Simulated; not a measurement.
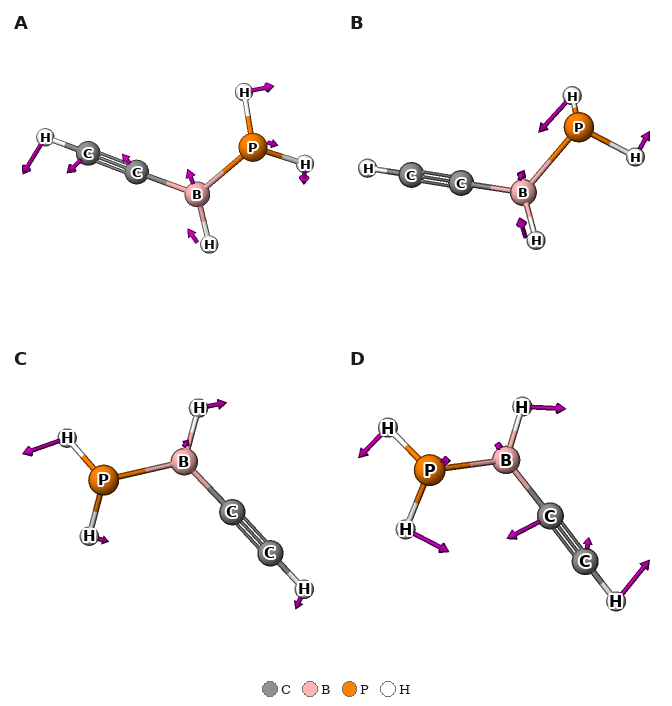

4 normal modes of one molecule or complex, as arrows. Harmonic vibrations computed with RKS PBE0-D4/def2-TZVP at a stationary point of the same level.

Match the panels to the wavenumbers 142 cm⁻¹, 401 cm⁻¹, 623 cm⁻¹, 815 cm⁻¹.

Answer. A: 142 cm⁻¹
B: 815 cm⁻¹
C: 623 cm⁻¹
D: 401 cm⁻¹

Time and hardware: the PBE0-D4/def2-TZVP vibrational analysis behind this (8 atoms in its input) needed 94 s of wall time on 2 threads of Arm Neoverse V1. The host was shared with other jobs. The program was a development build.
